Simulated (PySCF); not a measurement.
**Run report: C5H7Cl, NMR shielding calculation**

The run: NMR shielding calculation of C5H7Cl, SMILES ClC12CC(C1)C2. Method and program: GIAO WP04/pcSseg-2 NMR shielding, non-relativistic, IEF-PCM chloroform (PySCF 2.14.0).

The geometry comes from this level: PBE0-D3(BJ)/def2-TZVP. Figures and captions count atoms from 1; the log counts them from 0 in places.

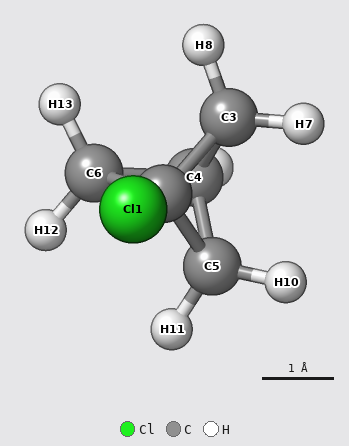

The structure as given in the input (ball-and-stick view, seen at a tilt; atoms are numbered from 1 in the order of the input).

### Key numbers

```csv
quantity,value
outcome,converged
total energy,−664.148627 hartree
HOMO,−9.31 eV
LUMO,−0.97 eV
dipole moment,2.86 D
"isotropic shielding, Cl",737.7 ppm
"isotropic shielding, C",111.1 to 144.4 ppm
"isotropic shielding, H",29.2 to 29.8 ppm
hardware,"1 CPU thread, shared host"
wall time,52 s
peak memory,1.4 GiB
```

### Input
```
{"job": {"kind": "nmr", "xc": "WP04", "basis": "pcSseg-2", "pop": false, "solvent": "chloroform"}, "charge": 0, "multiplicity": 1}
Cl    -1.160373     1.735768     2.915244
C     -0.386918     0.950062     1.547022
C     -1.003367    -0.142040     0.661900
C      0.419375     0.132113     0.121739
C      0.125949     1.642335     0.276389
C      0.913942     0.135804     1.586842
H     -1.836086     0.164947     0.028509
H     -1.170157    -1.109624     1.136436
H      0.897501    -0.354411    -0.724529
H     -0.633974     2.064794    -0.381825
H      0.987130     2.299816     0.400442
H      1.826152     0.695582     1.796049
H      0.871407    -0.813624     2.121674
```

The first line tells a small driver script what to run in PySCF; the rest is the geometry in Å.

Command:
```bash
OMP_NUM_THREADS=1 python <driver script> task.json out
```

### The program's output
```
coarse grid: 11400 points
cycle   1  E = -664.0492681831  dE =  7.968e-01  |g| = 5.981e-01  |ddm| = 2.370e+00
cycle   2  E = -664.0092816393  dE =  3.999e-02  |g| = 7.225e-01  |ddm| = 1.091e+00
cycle   3  E = -664.1317973438  dE = -1.225e-01  |g| = 9.611e-02  |ddm| = 5.848e-01
cycle   4  E = -664.1336138329  dE = -1.816e-03  |g| = 2.832e-02  |ddm| = 9.943e-02
cycle   5  E = -664.1337548340  dE = -1.410e-04  |g| = 1.090e-02  |ddm| = 2.971e-02
cycle   6  E = -664.1337803515  dE = -2.552e-05  |g| = 3.579e-03  |ddm| = 1.036e-02
cycle   7  E = -664.1337831651  dE = -2.814e-06  |g| = 3.979e-04  |ddm| = 2.556e-03
final grid: 105392 points
cycle   8  E = -664.1486069067  dE = -1.859e-04  |g| = 9.138e-03  |ddm| = 8.425e-02
cycle   9  E = -664.1485825118  dE =  2.439e-05  |g| = 1.338e-02  |ddm| = 1.761e-02
cycle  10  E = -664.1486265605  dE = -4.405e-05  |g| = 1.325e-03  |ddm| = 1.098e-02
cycle  11  E = -664.1486267694  dE = -2.089e-07  |g| = 7.476e-04  |ddm| = 1.475e-03
cycle  12  E = -664.1486268857  dE = -1.163e-07  |g| = 1.762e-04  |ddm| = 5.926e-04
cycle  13  E = -664.1486268923  dE = -6.555e-09  |g| = 3.581e-05  |ddm| = 1.562e-04
cycle  14  E = -664.1486268926  dE = -2.833e-10  |g| = 4.785e-06  |ddm| = 3.310e-05
```

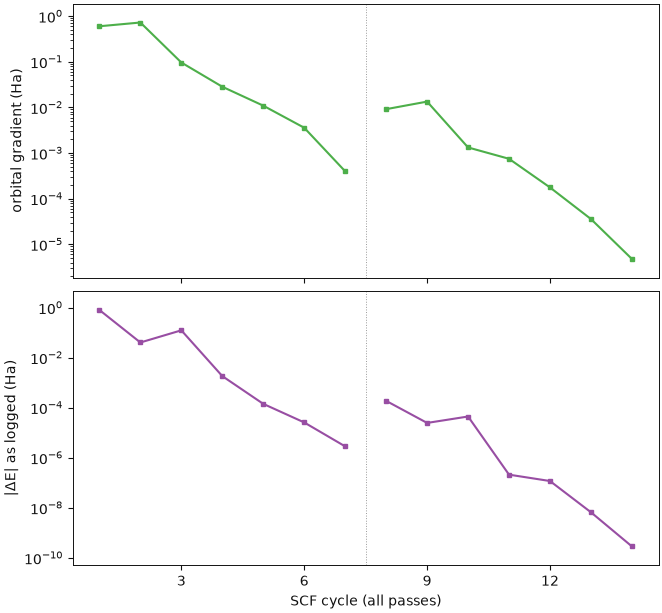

Convergence of the self-consistent field: orbital gradient and size of the energy change against the SCF cycle. The dotted line marks the change from a coarse to the final integration grid. The first 7 cycles use a coarse grid, the final grid takes over at cycle 8, and the field converges after 14 cycles in all.

```
converged SCF energy = -664.1486268926

GIAO shielding tensors (ppm)
atom      isotropic    diamagn.    paramagn.     s11        s22        s33       span
  0 Cl     737.750    1149.342    -411.592    559.905    559.977   1093.367    533.462
  1 C      111.136     254.521    -143.386     88.115     88.162    157.130     69.015
  2 C      114.099     248.410    -134.311    108.301    115.368    118.628     10.327
  3 C      144.381     248.437    -104.056    142.178    142.215    148.751      6.573
  4 C      114.065     248.261    -134.196    108.247    115.322    118.625     10.378
  5 C      114.054     248.183    -134.128    108.234    115.307    118.623     10.389
  6 H       29.758      32.317      -2.560     26.683     27.489     35.101      8.418
  7 H       29.754      32.088      -2.334     26.680     27.483     35.098      8.418
  8 H       29.182      31.446      -2.264     25.156     25.159     37.232     12.076
  9 H       29.753      31.670      -1.917     26.681     27.484     35.095      8.414
 10 H       29.751      30.937      -1.186     26.678     27.483     35.093      8.415
 11 H       29.751      30.654      -0.903     26.678     27.483     35.092      8.413
 12 H       29.753      31.163      -1.410     26.680     27.484     35.094      8.414
```

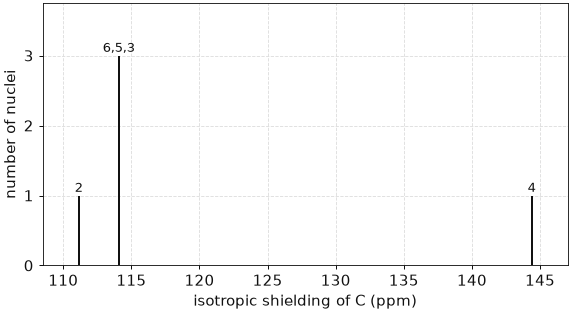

Isotropic shieldings of the carbon nuclei in this fixed geometry, labelled by atom number; shielding grows to the right, so chemical shift grows to the left. The least shielded is C2 (111.1 ppm), the most shielded C4 (144.4 ppm).

Hardware used: one thread of Arm Neoverse V1. The machine was shared with other jobs.
